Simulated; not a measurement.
C2H9BO: nudged elastic band (part 1 of 2)

C2H9BO, computed with RKS B3LYP-D4/6-31G*.

It belongs to a series of runs on one base structure; here: band between the two ends. Figures and captions count atoms from 1; the log counts them from 0 in places.

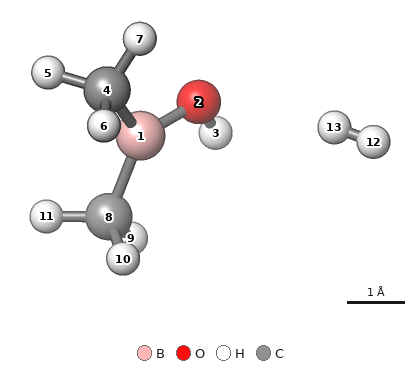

Fig. 1: The input geometry (ball-and-stick view, seen at a tilt; atoms are numbered from 1 in the order of the input).

## The input
```yaml
crystal:
  periodic: [false, false, false]
  atoms:
    - { symbol: B, position_ang: [0.007865, -0.233005, -0.168966] }
    - { symbol: O, position_ang: [0.07313, -0.032716, 1.184524] }
    - { symbol: H, position_ang: [-0.804488, -0.044601, 1.595307] }
    - { symbol: C, position_ang: [1.378648, -0.263432, -0.949442] }
    - { symbol: H, position_ang: [1.563056, -1.27099, -1.350164] }
    - { symbol: H, position_ang: [1.359957, 0.404098, -1.821446] }
    - { symbol: H, position_ang: [2.232286, 0.009064, -0.320332] }
    - { symbol: C, position_ang: [-1.383603, -0.420807, -0.905479] }
    - { symbol: H, position_ang: [-2.246096, -0.528476, -0.234469] }
    - { symbol: H, position_ang: [-1.580045, 0.446377, -1.552312] }
    - { symbol: H, position_ang: [-1.367813, -1.29209, -1.573014] }
    - { symbol: H, position_ang: [-0.098437, 3.091543, 2.242723] }
    - { symbol: H, position_ang: [0.07724, 2.415734, 1.98717] }
basis:
  gaussian: { orbitals: "6-31G*" }
hamiltonian:
  xc: b3lyp
  dispersion: d4
neb:
  order_check: false
  images: 9
  f_tol: 0.05
  max_iterations: 60
  final_atoms:
    - { symbol: B, position_ang: [-0.07832607, 0.58434393, -0.2534313] }
    - { symbol: O, position_ang: [-0.13165397, 0.169204, 1.53466278] }
    - { symbol: H, position_ang: [-0.95412737, 0.57444684, 1.86014269] }
    - { symbol: C, position_ang: [1.3499394, 0.00804145, -0.67414472] }
    - { symbol: H, position_ang: [1.41991084, -1.08457329, -0.58423105] }
    - { symbol: H, position_ang: [1.53034406, 0.25039386, -1.73157697] }
    - { symbol: H, position_ang: [2.19481559, 0.44498447, -0.12069285] }
    - { symbol: C, position_ang: [-1.38935618, -0.15174369, -0.79130382] }
    - { symbol: H, position_ang: [-1.3403074, -1.24550993, -0.7010471] }
    - { symbol: H, position_ang: [-2.32379969, 0.18271229, -0.31557034] }
    - { symbol: H, position_ang: [-1.50501452, 0.07187175, -1.86180408] }
    - { symbol: H, position_ang: [-0.15299049, 1.79376419, -0.15998229] }
    - { symbol: H, position_ang: [0.59226581, 0.68276313, 1.93307904] }
  initial_path:
    images:
      - { positions_ang: [[0.007865, -0.233005, -0.168966], [0.07313, -0.032716, 1.184524], [-0.804488, -0.044601, 1.595307], [1.378648, -0.263432, -0.949442], [1.563056, -1.27099, -1.350164], [1.359957, 0.404098, -1.821446], [2.232286, 0.009064, -0.320332], [-1.383603, -0.420807, -0.905479], [-2.246096, -0.528476, -0.234469], [-1.580045, 0.446377, -1.552312], [-1.367813, -1.29209, -1.573014], [-0.098437, 3.091543, 2.242723], [0.07724, 2.415734, 1.98717]] }
      - { positions_ang: [[0.00572627, -0.18212005, -0.13041671], [0.05548736, 0.02771483, 1.30085408], [-0.82954752, -0.0263139, 1.70263231], [1.38056502, -0.23159015, -0.91088064], [1.59206724, -1.25019033, -1.2351366], [1.34073206, 0.37572288, -1.81654627], [2.21767846, 0.10819348, -0.30428769], [-1.38343237, -0.35232741, -0.88034288], [-2.18771255, -0.61519397, -0.27287893], [-1.66001208, 0.52532937, -1.36313037], [-1.32883956, -1.07040033, -1.63134332], [-0.0636729, 2.77028347, 1.85228072], [0.07266056, 2.20159109, 1.82329632]] }
      - { positions_ang: [[0.00358755, -0.1312351, -0.09186742], [0.03784472, 0.08814566, 1.41718416], [-0.85460704, -0.00802679, 1.80995762], [1.38248204, -0.19974829, -0.87231928], [1.62107848, -1.22939066, -1.1201092], [1.32150711, 0.34734777, -1.81164655], [2.20307092, 0.20732296, -0.28824339], [-1.38326174, -0.28384782, -0.85520677], [-2.12932911, -0.70191194, -0.31128886], [-1.73997915, 0.60428174, -1.17394874], [-1.28986612, -0.84871065, -1.68967264], [-0.02890879, 2.44902394, 1.46183844], [0.06808112, 1.98744818, 1.65942263]] }
      - { positions_ang: [[0.00144882, -0.08035015, -0.05331813], [0.02020209, 0.14857649, 1.53351424], [-0.87966656, 0.01026031, 1.91728293], [1.38439906, -0.16790644, -0.83375792], [1.65008972, -1.20859098, -1.00508181], [1.30228217, 0.31897265, -1.80674682], [2.18846338, 0.30645243, -0.27219908], [-1.38309112, -0.21536823, -0.83007065], [-2.07094566, -0.78862991, -0.34969878], [-1.81994623, 0.68323412, -0.98476712], [-1.25089268, -0.62702098, -1.74800196], [0.00585531, 2.12776441, 1.07139616], [0.06350168, 1.77330526, 1.49554895]] }
      - { positions_ang: [[-0.00068991, -0.0294652, -0.01476885], [0.00255945, 0.20900733, 1.64984432], [-0.90472607, 0.02854742, 2.02460824], [1.38631608, -0.13606459, -0.79519656], [1.67910096, -1.18779131, -0.89005441], [1.28305723, 0.29059754, -1.80184709], [2.17385584, 0.40558191, -0.25615478], [-1.38292049, -0.14688864, -0.80493453], [-2.01256222, -0.87534788, -0.38810871], [-1.8999133, 0.76218649, -0.79558549], [-1.21191924, -0.4053313, -1.80633129], [0.04061942, 1.80650488, 0.68095388], [0.05892224, 1.55916235, 1.33167527]] }
      - { positions_ang: [[-0.00282863, 0.02141975, 0.02378044], [-0.01508319, 0.26943816, 1.7661744], [-0.92978559, 0.04683452, 2.13193355], [1.3882331, -0.10422274, -0.7566352], [1.70811221, -1.16699164, -0.77502701], [1.26383229, 0.26222242, -1.79694737], [2.1592483, 0.50471139, -0.24011047], [-1.38274986, -0.07840905, -0.77979841], [-1.95417877, -0.96206584, -0.42651864], [-1.97988038, 0.84113886, -0.60640386], [-1.17294579, -0.18364163, -1.86466061], [0.07538352, 1.48524535, 0.2905116], [0.0543428, 1.34501944, 1.16780158]] }
      - { positions_ang: [[-0.01792812, 0.13400458, -0.0316619], [-0.03839735, 0.24939133, 1.71987207], [-0.93465395, 0.15235699, 2.07757538], [1.38057436, -0.0817699, -0.74013711], [1.65047193, -1.15050797, -0.73686782], [1.31713464, 0.25985671, -1.78387329], [2.16636176, 0.49276601, -0.21622695], [-1.38407112, -0.09307598, -0.78209949], [-1.8314045, -1.01875466, -0.48142433], [-2.04866424, 0.70945355, -0.54823716], [-1.23935954, -0.13253895, -1.8640893], [0.02970872, 1.54694912, 0.20041282], [0.1619274, 1.21256818, 1.32085708]] }
      - { positions_ang: [[-0.03302761, 0.24658942, -0.08710425], [-0.0617115, 0.2293445, 1.67356975], [-0.9395223, 0.25787945, 2.0232172], [1.37291562, -0.05931706, -0.72363901], [1.59283166, -1.1340243, -0.69870862], [1.370437, 0.257491, -1.77079921], [2.17347522, 0.48082062, -0.19234342], [-1.38539239, -0.10774291, -0.78440058], [-1.70863022, -1.07544348, -0.53633002], [-2.1174481, 0.57776823, -0.49007045], [-1.30577328, -0.08143628, -1.863518], [-0.01596608, 1.60865288, 0.11031404], [0.269512, 1.08011692, 1.47391257]] }
      - { positions_ang: [[-0.04812709, 0.35917426, -0.1425466], [-0.08502566, 0.20929767, 1.62726743], [-0.94439066, 0.36340192, 1.96885903], [1.36525688, -0.03686422, -0.70714092], [1.53519138, -1.11754063, -0.66054943], [1.42373935, 0.25512529, -1.75772513], [2.18058867, 0.46887524, -0.1684599], [-1.38671365, -0.12240984, -0.78670166], [-1.58585595, -1.1321323, -0.59123571], [-2.18623197, 0.44608292, -0.43190375], [-1.37218703, -0.0303336, -1.86294669], [-0.06164089, 1.67035665, 0.02021526], [0.37709661, 0.94766565, 1.62696806]] }
      - { positions_ang: [[-0.06322658, 0.47175909, -0.19798895], [-0.10833982, 0.18925083, 1.5809651], [-0.94925902, 0.46892438, 1.91450086], [1.35759814, -0.01441139, -0.69064282], [1.47755111, -1.10105696, -0.62239024], [1.47704171, 0.25275957, -1.74465105], [2.18770213, 0.45692986, -0.14457637], [-1.38803492, -0.13707676, -0.78900274], [-1.46308168, -1.18882112, -0.6461414], [-2.25501583, 0.3143976, -0.37373705], [-1.43860077, 0.02076907, -1.86237539], [-0.10731569, 1.73206042, -0.06988352], [0.48468121, 0.81521439, 1.78002355]] }
      - { positions_ang: [[-0.07832607, 0.58434393, -0.2534313], [-0.13165397, 0.169204, 1.53466278], [-0.95412737, 0.57444684, 1.86014269], [1.3499394, 0.00804145, -0.67414472], [1.41991084, -1.08457329, -0.58423105], [1.53034406, 0.25039386, -1.73157697], [2.19481559, 0.44498447, -0.12069285], [-1.38935618, -0.15174369, -0.79130382], [-1.3403074, -1.24550993, -0.7010471], [-2.32379969, 0.18271229, -0.31557034], [-1.50501452, 0.07187175, -1.86180408], [-0.15299049, 1.79376419, -0.15998229], [0.59226581, 0.68276313, 1.93307904]] }
```

Launched with:
```bash
dft run input.yaml --threads 1 --pin off --max-ram 2048MiB --backend cpu --events-out ev --progress --plain --runs-dir out
```

## Log
```
Engine: dft, aarch64-unknown-linux-gnu
Functional definition: B3LYP
  parameter a0 = 0.2
  parameter ax = 0.72
  parameter ac = 0.81
  exchange = (1 - a0 - ax)*slater_x + ax*b88_x + a0*exact_x
  correlation = (1 - ac)*vwn_rpa_c + ac*lyp_c
944 factors; integrals over basis functions are off by at most 3.8e-4 eV
mean field evaluation 1: about -4936.1679 eV, gradient 6.7e1 eV
mean field evaluation 2: about -4930.6066 eV, gradient 8.5e1 eV
mean field evaluation 4: about -4945.5393 eV, gradient 2.1e0 eV
mean field evaluation 8: about -4945.5527 eV, gradient 7.6e-2 eV
mean field -4945.55276382 eV, -181.7457118542 hartree, gradient 1.8e-5 eV, S^2 0.000000; 0 other end points of the search recorded, 0 dependent functions left out
the calculation of the forces begins
reference -4945.55298488 eV, -181.7457199780 hartree; 17, 17 occupied and 61, 61 virtual orbitals, 944 factors
944 factors; integrals over basis functions are off by at most 5.5e-4 eV
mean field evaluation 16: about -4934.7174 eV, gradient 6.6e1 eV
mean field -4944.36624568 eV, -181.7021081170 hartree, gradient 5.8e-5 eV, S^2 0.000000; 0 other end points of the search recorded, 0 dependent functions left out
[... from here on the field's lines of each further geometry are left out, up to the last ...]
NEB iter   1: max|band force component| = 1.802e1 eV/Å  barrier→ = 3.4230 eV  barrier← = 2.2686 eV  Δτ_max = 0.2000 Å  (265 SCF iters)
NEB iter   2: max|band force component| = 2.999e0 eV/Å  barrier→ = 2.6063 eV  barrier← = 1.4519 eV  Δτ_max = 0.2000 Å  (238 SCF iters)
NEB iter   3: max|band force component| = 3.427e0 eV/Å  barrier→ = 2.3015 eV  barrier← = 1.1471 eV  Δτ_max = 0.1025 Å  (239 SCF iters)
NEB iter   4: max|band force component| = 2.082e0 eV/Å  barrier→ = 2.1296 eV  barrier← = 0.9752 eV  Δτ_max = 0.1006 Å  (218 SCF iters)
NEB iter   5: max|band force component| = 1.165e0 eV/Å  barrier→ = 2.1499 eV  barrier← = 0.9955 eV  Δτ_max = 0.1009 Å  (221 SCF iters)
NEB iter   6: max|band force component| = 9.449e-1 eV/Å  barrier→ = 2.1639 eV  barrier← = 1.0094 eV  CI = image 6  Δτ_max = 0.1970 Å  (219 SCF iters)
NEB iter   7: max|band force component| = 7.410e-1 eV/Å  barrier→ = 2.2221 eV  barrier← = 1.0676 eV  CI = image 6  Δτ_max = 0.1984 Å  (216 SCF iters)
NEB iter   8: max|band force component| = 4.339e-1 eV/Å  barrier→ = 2.1645 eV  barrier← = 1.0101 eV  CI = image 6  Δτ_max = 0.2000 Å  (216 SCF iters)
NEB iter   9: max|band force component| = 4.723e0 eV/Å  barrier→ = 2.1234 eV  barrier← = 0.9690 eV  CI = image 6  Δτ_max = 0.0998 Å  (217 SCF iters)
NEB iter  10: max|band force component| = 3.020e-1 eV/Å  barrier→ = 2.1111 eV  barrier← = 0.9566 eV  CI = image 6  Δτ_max = 0.1984 Å  (210 SCF iters)
NEB iter  11: max|band force component| = 3.620e-1 eV/Å  barrier→ = 2.0973 eV  barrier← = 0.9429 eV  CI = image 6  Δτ_max = 0.1003 Å  (220 SCF iters)
NEB iter  12: max|band force component| = 3.061e-1 eV/Å  barrier→ = 2.0949 eV  barrier← = 0.9404 eV  CI = image 6  Δτ_max = 0.0997 Å  (216 SCF iters)
NEB iter  13: max|band force component| = 1.944e-1 eV/Å  barrier→ = 2.0944 eV  barrier← = 0.9399 eV  CI = image 6  Δτ_max = 0.0998 Å  (213 SCF iters)
NEB iter  14: max|band force component| = 2.570e-1 eV/Å  barrier→ = 2.0943 eV  barrier← = 0.9399 eV  CI = image 6  Δτ_max = 0.0499 Å  (202 SCF iters)
NEB iter  15: max|band force component| = 1.063e-1 eV/Å  barrier→ = 2.0943 eV  barrier← = 0.9399 eV  CI = image 6  Δτ_max = 0.0990 Å  (200 SCF iters)
the calculation of the forces begins
reference -4944.29631694 eV, -181.6995382833 hartree; 17, 17 occupied and 61, 61 virtual orbitals, 944 factors
944 factors; integrals over basis functions are off by at most 5.9e-4 eV
mean field evaluation 1088: about -4943.4224 eV, gradient 3.2e-5 eV
mean field -4943.42244337 eV, -181.6674240216 hartree, gradient 3.2e-5 eV, S^2 0.000000; 1 other end points of the search recorded, 0 dependent functions left out
the calculation of the forces begins
reference -4943.42263847 eV, -181.6674311916 hartree; 17, 17 occupied and 61, 61 virtual orbitals, 944 factors
NEB iter  16: max|band force component| = 4.999e-2 eV/Å  barrier→ = 2.0943 eV  barrier← = 0.9399 eV  CI = image 6  Δτ_max = 0.0000 Å  (434 SCF iters)
```

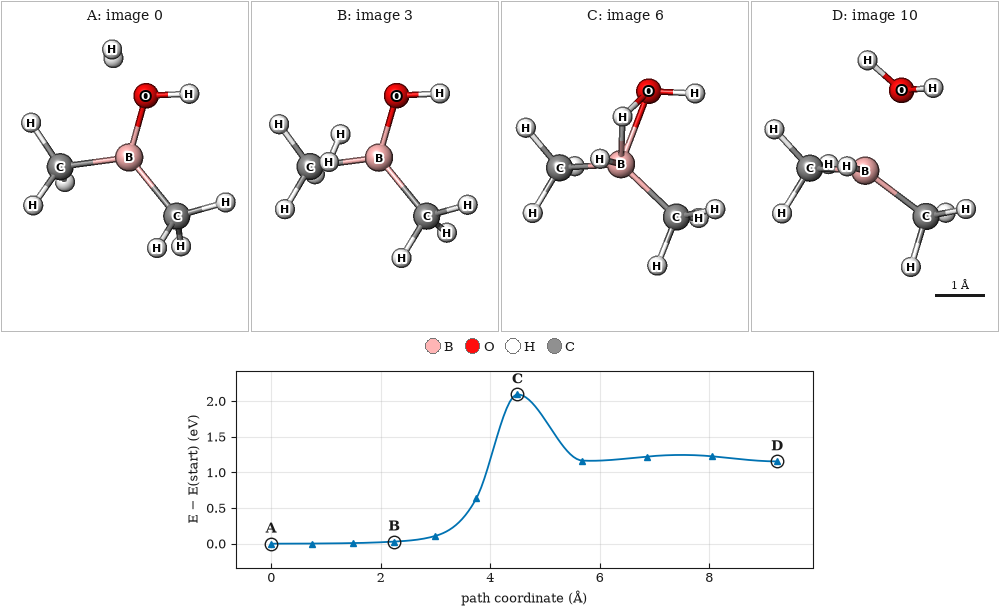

Fig. 2: Images of the last band (counted from 0; ball-and-stick, seen at a tilt) above the energy along the path; the line is a cubic interpolation that uses the forces. The highest image is number 6, 2.094 eV above the start and 0.940 eV above the end (the climbing image); the end lies 1.154 eV above the start. The path is 9.24 Å long. The band converged in 16 iterations.

Time and hardware: the B3LYP-D4/6-31G* path search behind this (13 atoms in its input) needed 8.1 min (wall time) on one thread of Arm Neoverse V1, with a peak memory of 0.16 GiB. The host was shared with other jobs. The program was a development build.
